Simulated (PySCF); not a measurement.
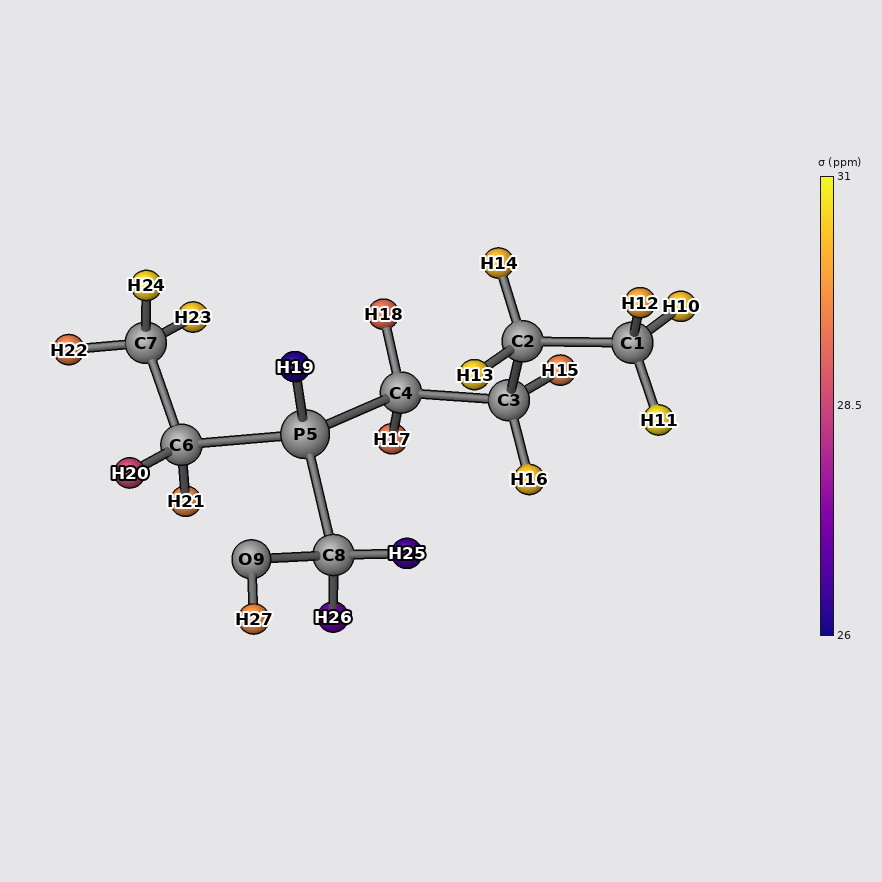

Atoms are coloured by their isotropic NMR shieldings (H only, the others grey). State: charge +1, singlet. The geometry was computed by an optimisation with GFN2-xTB. No frequency run is at hand to confirm it as a minimum. Properties computed with GIAO PBE0/pcSseg-1 NMR shielding, non-relativistic, gas phase (PySCF 2.14.0).

Give the isotropic NMR shieldings of the H atoms atom by atom.

```tsv
atom	σ (ppm)
H10	30.37
H11	30.65
H12	30.01
H13	30.54
H14	30.21
H15	29.56
H16	30.41
H17	29.40
H18	29.23
H19	26.23
H20	28.57
H21	29.65
H22	29.49
H23	30.42
H24	30.61
H25	26.60
H26	27.06
H27	29.71
```

The geometry is semi-empirical. Around P such bond lengths and angles can be off by a tenth of an ångström or more and by several degrees, and values that hang on the shape move with them.

The PBE0/pcSseg-1 NMR shielding run behind this (27 atoms in its input) needed 2.9 min on one thread (processor not recorded).
